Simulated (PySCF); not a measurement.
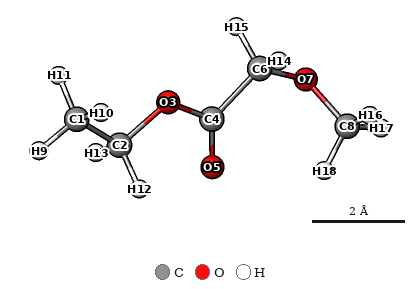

Fig. 1: The input geometry of run 1 (ball-and-stick view, seen at a tilt; atoms are numbered from 1 in the order of the input). Bond lengths as drawn: C–C 1.52 to 1.53 Å, C–H 1.09 to 1.10 Å and C–O 1.20 to 1.43 Å.

## C5H10O3: a changed input and its effect

System: C5H10O3 (ethyl methoxyacetate), SMILES CCOC(=O)COC.
Method of run 1: GIAO PBE0/pcSseg-1 NMR shielding, non-relativistic, gas phase (PySCF 2.14.0).

The geometry comes from this level: GFN2-xTB. Text and figures count atoms from 1; the logs count them from 0 in places.

The input, run 1:
```
{"job": {"kind": "nmr", "xc": "PBE0", "basis": "pcSseg-1"}, "charge": 0, "multiplicity": 1}
C      3.276710    -0.026393     0.127907
C      1.950826    -0.690866    -0.188672
O      0.906613     0.066219     0.435313
C     -0.342104    -0.350043     0.213010
O     -0.623667    -1.295127    -0.471999
C     -1.324400     0.557648     0.948380
O     -2.662517     0.167858     0.854905
C     -3.233040     0.340692    -0.424941
H      4.085272    -0.595391    -0.321539
H      3.291725     0.986418    -0.265502
H      3.425335     0.015583     1.203459
H      1.764659    -0.723251    -1.268008
H      1.915371    -1.716670     0.194222
H     -1.174213     1.583768     0.574403
H     -1.069587     0.538319     2.011753
H     -3.182862     1.392308    -0.735920
H     -4.273673     0.038304    -0.330174
H     -2.739209    -0.283058    -1.173532
```

The first line tells a small driver script what to run in PySCF; the rest is the geometry in Å.

Launched with:
```bash
OMP_NUM_THREADS=1 python <driver script> task.json out
```

Hardware: 1 CPU thread, shared host.

Output (run 1):
```
coarse grid: 14888 points
cycle   1  E = -421.4312534053  dE =  1.141e+00  |g| = 1.001e+00  |ddm| = 3.584e+00
cycle   2  E = -421.0293594317  dE =  4.019e-01  |g| = 1.791e+00  |ddm| = 1.915e+00
cycle   3  E = -421.6015705877  dE = -5.722e-01  |g| = 2.822e-01  |ddm| = 1.380e+00
cycle   4  E = -421.6150003157  dE = -1.343e-02  |g| = 1.035e-01  |ddm| = 2.371e-01
cycle   5  E = -421.6167261053  dE = -1.726e-03  |g| = 2.180e-02  |ddm| = 6.182e-02
cycle   6  E = -421.6168269427  dE = -1.008e-04  |g| = 5.156e-03  |ddm| = 1.765e-02
cycle   7  E = -421.6168324507  dE = -5.508e-06  |g| = 1.003e-03  |ddm| = 3.882e-03
final grid: 143384 points
cycle   8  E = -421.6972200870  dE = -2.670e-05  |g| = 1.570e-02  |ddm| = 2.556e-02
cycle   9  E = -421.6971658238  dE =  5.426e-05  |g| = 2.362e-02  |ddm| = 2.183e-02
cycle  10  E = -421.6972639112  dE = -9.809e-05  |g| = 2.622e-03  |ddm| = 1.383e-02
cycle  11  E = -421.6972651836  dE = -1.272e-06  |g| = 4.944e-04  |ddm| = 1.741e-03
cycle  12  E = -421.6972652233  dE = -3.976e-08  |g| = 1.722e-04  |ddm| = 4.152e-04
cycle  13  E = -421.6972652292  dE = -5.866e-09  |g| = 2.852e-05  |ddm| = 1.419e-04
cycle  14  E = -421.6972652294  dE = -1.727e-10  |g| = 9.027e-06  |ddm| = 3.201e-05
converged SCF energy = -421.6972652294

GIAO shielding tensors (ppm)
atom      isotropic    diamagn.    paramagn.     s11        s22        s33       span
  0 C      171.013     246.581     -75.567    157.483    170.127    185.430     27.946
  1 C      122.889     245.028    -122.140    100.740    106.513    161.414     60.674
  2 O      127.547     404.675    -277.127    -53.220    191.571    244.290    297.510
  3 C        9.247     254.934    -245.687    -90.603     48.696     69.647    160.249
  4 O     -102.706     403.873    -506.579   -390.996   -236.448    319.326    710.322
  5 C      114.423     248.850    -134.427     87.455     93.329    162.485     75.030
  6 O      322.928     390.313     -67.385    295.700    320.752    352.332     56.632
  7 C      127.020     245.617    -118.597     92.901    104.923    183.235     90.334
  8 H       30.546      26.539       4.006     26.344     27.828     37.465     11.121
  9 H       30.299      29.672       0.627     26.386     28.483     36.027      9.641
 10 H       30.248      28.938       1.310     26.332     28.412     36.000      9.668
 11 H       27.441      31.909      -4.468     22.683     28.266     31.372      8.689
 12 H       27.569      31.023      -3.454     22.755     27.969     31.983      9.228
 13 H       27.919      31.912      -3.994     23.444     28.555     31.757      8.313
 14 H       27.214      29.971      -2.757     22.286     27.490     31.867      9.581
 15 H       28.776      28.988      -0.212     25.381     26.451     34.497      9.116
 16 H       27.919      27.274       0.644     24.151     25.352     34.253     10.102
 17 H       27.342      30.609      -3.267     22.327     27.705     31.994      9.667
```

The input of run 2 differs as follows (lines with − go, lines with + come):
```diff
-"basis": "pcSseg-1"
+"basis": "pcseg-1"
+"pop": false
```

Predict how the results change.

The total energy of run 2 is 26.0 kcal/mol higher, which measures the change of basis and not a stability. Of all shieldings, the largest change is that of O5, by +28.4 ppm. The number of SCF iterations is the same. The basis functions go from 186 to 162.

Output (run 2):
```
coarse grid: 14888 points
cycle   1  E = -421.4111197365  dE =  1.130e+00  |g| = 9.172e-01  |ddm| = 4.016e+00
cycle   2  E = -421.0456202767  dE =  3.655e-01  |g| = 1.676e+00  |ddm| = 2.036e+00
cycle   3  E = -421.5629717304  dE = -5.174e-01  |g| = 2.512e-01  |ddm| = 1.436e+00
cycle   4  E = -421.5739126482  dE = -1.094e-02  |g| = 9.270e-02  |ddm| = 2.513e-01
cycle   5  E = -421.5753977587  dE = -1.485e-03  |g| = 1.892e-02  |ddm| = 6.717e-02
cycle   6  E = -421.5754772098  dE = -7.945e-05  |g| = 4.523e-03  |ddm| = 1.813e-02
cycle   7  E = -421.5754816749  dE = -4.465e-06  |g| = 8.708e-04  |ddm| = 3.996e-03
final grid: 143384 points
cycle   8  E = -421.6558426623  dE = -2.007e-05  |g| = 1.447e-02  |ddm| = 2.787e-02
cycle   9  E = -421.6557941780  dE =  4.848e-05  |g| = 2.181e-02  |ddm| = 2.449e-02
cycle  10  E = -421.6558832145  dE = -8.904e-05  |g| = 2.355e-03  |ddm| = 1.521e-02
cycle  11  E = -421.6558842946  dE = -1.080e-06  |g| = 4.623e-04  |ddm| = 1.891e-03
cycle  12  E = -421.6558843330  dE = -3.837e-08  |g| = 1.434e-04  |ddm| = 4.494e-04
cycle  13  E = -421.6558843370  dE = -4.034e-09  |g| = 2.693e-05  |ddm| = 1.363e-04
cycle  14  E = -421.6558843372  dE = -1.627e-10  |g| = 8.133e-06  |ddm| = 3.451e-05
converged SCF energy = -421.6558843372

GIAO shielding tensors (ppm)
atom      isotropic    diamagn.    paramagn.     s11        s22        s33       span
  0 C      179.850     246.455     -66.605    165.599    178.640    195.310     29.711
  1 C      131.743     244.746    -113.003    110.210    115.055    169.964     59.755
  2 O      142.026     406.121    -264.095    -31.161    206.437    250.801    281.962
  3 C       21.260     255.603    -234.342    -74.416     55.468     82.728    157.144
  4 O      -74.313     403.238    -477.551   -352.204   -200.705    329.969    682.173
  5 C      123.664     247.990    -124.326     94.542    103.251    173.199     78.658
  6 O      325.858     392.189     -66.331    302.059    324.265    351.252     49.193
  7 C      137.156     244.869    -107.713    104.077    114.778    192.614     88.537
  8 H       30.649      26.543       4.107     26.465     27.956     37.527     11.061
  9 H       30.418      29.546       0.872     26.532     28.632     36.089      9.558
 10 H       30.367      28.865       1.502     26.473     28.568     36.061      9.589
 11 H       27.599      31.864      -4.265     22.829     28.413     31.555      8.726
 12 H       27.728      31.052      -3.324     22.903     28.121     32.161      9.258
 13 H       28.025      31.778      -3.754     23.569     28.686     31.819      8.249
 14 H       27.328      29.897      -2.569     22.407     27.658     31.917      9.510
 15 H       28.864      28.821       0.044     25.473     26.494     34.625      9.152
 16 H       27.976      27.275       0.700     24.151     25.441     34.335     10.185
 17 H       27.452      30.347      -2.894     22.416     27.804     32.137      9.722
```

The two runs side by side:

```tsv
quantity	run 1	run 2
outcome	converged	converged
total energy (hartree)	−421.697265	−421.655884
HOMO (eV)	−7.35	−7.38
LUMO (eV)	0.32	0.32
dipole moment (D)	2.57	2.60
shielding of C1 (ppm)	171.0	179.8
shielding of C2 (ppm)	122.9	131.7
shielding of O3 (ppm)	127.5	142.0
shielding of C4 (ppm)	9.2	21.3
shielding of O5 (ppm)	−102.7	−74.3
shielding of C6 (ppm)	114.4	123.7
shielding of C8 (ppm)	127.0	137.2
SCF iterations	14	14
basis functions	186	162
wall time (shared host)	41 s	30 s
```

Hardware used for the timed runs behind this: one thread of Arm Neoverse N1. The machines were shared with other jobs.
